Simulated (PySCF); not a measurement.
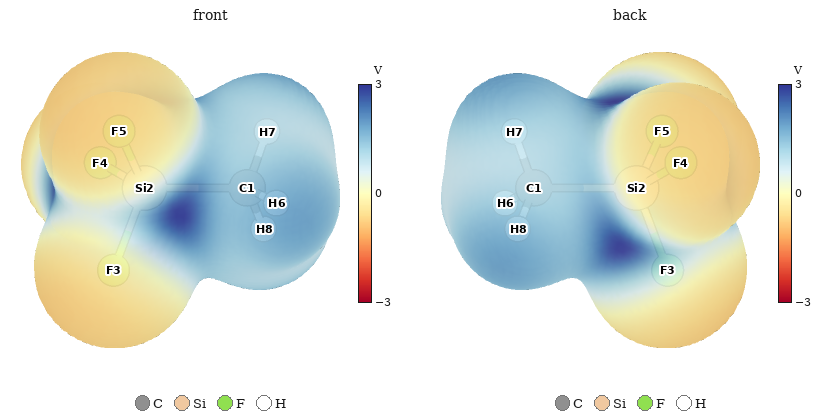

Figure 1: CH₃F₃Si (methyltrifluorosilane). The molecular electrostatic potential painted on the density surface at 0.004 e/bohr³, seen from the front and from behind; the colour scale runs from red (negative) to blue (positive).

Geometry: PBE0-D3(BJ)/def2-SVP.

The calculation used DFT single point, gas phase, functional wB97X in PySCF.

```xyz
8

C     0.9957   -0.0557   -0.0673
Si   -0.8290    0.0522    0.0451
F    -1.5521   -0.9027   -1.0223
F    -1.3638    1.5405   -0.2248
F    -1.3652   -0.3764    1.4949
H     1.3372   -1.0758    0.1629
H     1.4679    0.6375    0.6445
H     1.3348    0.2035   -1.0811
```

Q: Which sites attract a positive test charge, and which a negative one?

A: A positive charge is drawn to the negative regions and a negative charge to the positive ones. The most negative region (about −0.8 V, or −18 kcal/mol for a unit charge) lies over F3, F4 and F5, the most positive (about +2.9 V, or +67 kcal/mol for a unit charge) over Si2.

Q: How polar is the molecule by this calculation?

A: Its dipole moment is 2.62 D.

The PySCF run behind this (8 atoms in its input) took 18 s on one thread of Arm Neoverse N1, with a peak memory of 0.64 GiB. The host was shared with other jobs.
